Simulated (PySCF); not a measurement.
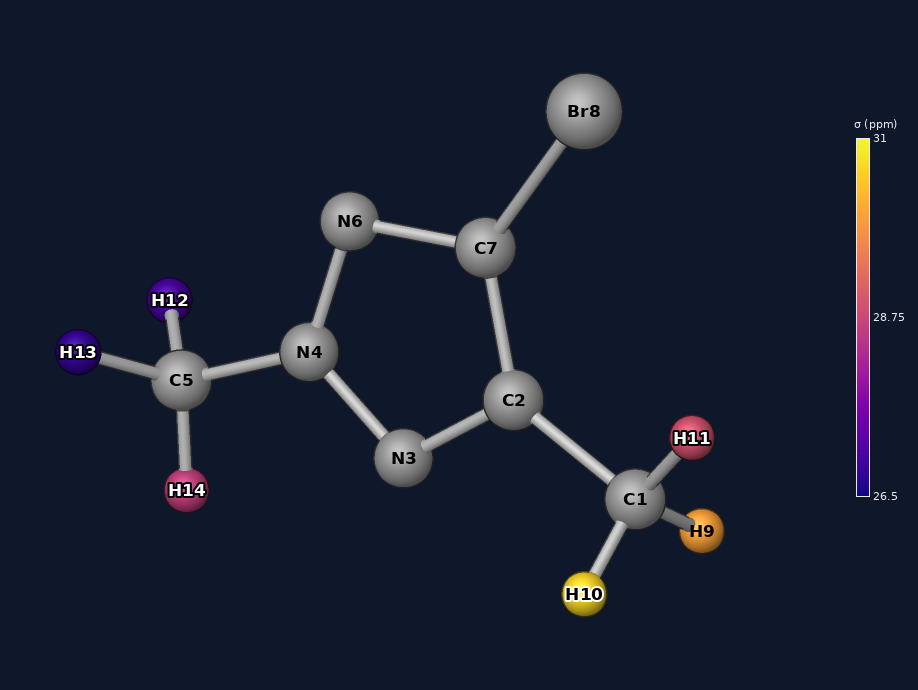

Atoms are coloured by their isotropic NMR shieldings (H only, the others grey). Geometry: a frame of a GFN2-xTB molecular-dynamics simulation, not a minimum. Method: GIAO PBE0/pcSseg-1 NMR shielding, non-relativistic, gas phase (PySCF 2.14.0).

List the isotropic NMR shieldings of the H atoms.

| atom | σ (ppm) |
| --- | --- |
| H9 | 30.04 |
| H10 | 30.64 |
| H11 | 28.94 |
| H12 | 27.02 |
| H13 | 26.82 |
| H14 | 28.64 |

Cost: the PBE0/pcSseg-1 NMR shielding run behind this (14 atoms in its input) took 56 s on one thread (processor not recorded).
